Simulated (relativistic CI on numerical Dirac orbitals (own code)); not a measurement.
# Pa⁵⁺: relativistic CI calculation

Pa⁵⁺. Computed at this level: Dirac-Coulomb-Breit CI, KLI orbitals optimised for each configuration, model QED (radiative potential, 1s self-energy scaled to tabulated hydrogen-like ionisation energies), valence Slater integrals scaled by 0.9, multiplet model of core-to-valence dipole absorption in a parametric crystal field (relativistic CI on numerical Dirac orbitals, in-house).

Summary:

| quantity | value |
| --- | --- |
| outcome | converged |
| hardware | 1 CPU thread, shared host |

Remarks:

To bear in mind: free-ion energies, so absolute edge positions are off by a few eV from solids.

Input:
```
atom Pa  Z=91  charge=5  electrons=86
nucleus A=231  rms_radius_fm=5.6995
hamiltonian dirac-coulomb  breit=on  qed=on  c_scale=1
orbitals kli  potential=per-configuration
slater_scale 0.9
correlation none
mixing on
configurations
  [Xe] 4f14 5d10 6s2 6p6
  [Kr] 4d9 4f14 5s2 5p6 5d10 5f 6s2 6p6
end
absorption N4,5 T=10 lorentz=3 gauss=0.5
crystal_field D4h B20=-5370 B40=10950 B44=-2020 B60=-530 B64=-1110
```

The program writes its results to a structured record and prints no log; tables and figures of this report are taken from that record.

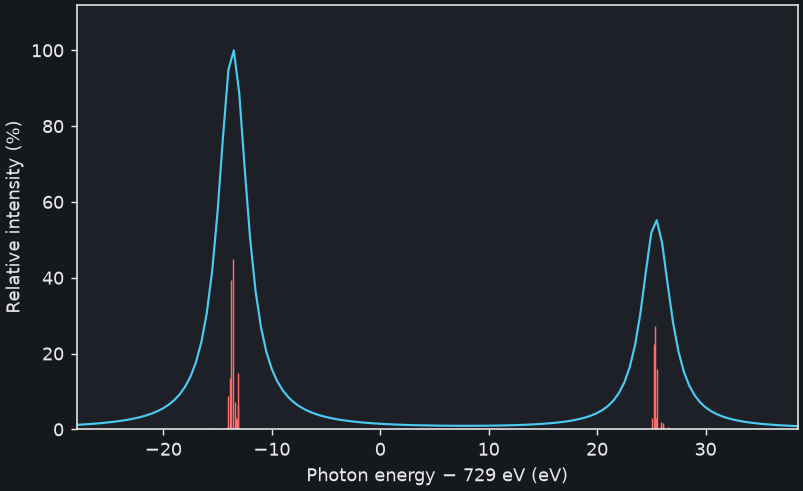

**Figure 1.** N₄,₅ X-ray absorption of Pa⁵⁺, [Rn], in a field of D4h symmetry with B20 = −5,370, B40 = 10,950, B44 = −2,020, B60 = −530, B64 = −1,110 cm⁻¹ (Wybourne parameters). Sticks are the strongest transitions, on a scale of their own. Multiplet model: relativistic Dirac–Coulomb–Breit theory, one configuration a step, Slater integrals scaled by 0.9, 10 K, Voigt broadening (Lorentzian 3 eV, Gaussian 0.5 eV full widths), computed with a radial Dirac CI code. The main maxima lie at 715.4 eV (100) and 754.4 eV (55), heights in % of the largest; the centroid is at 729.2 eV. The lower edge holds 0.65 of the intensity (branching ratio, edges parted at 735 eV), and the core spin-orbit splitting of the orbitals is 40.3 eV. The ground state has S = 0.00.
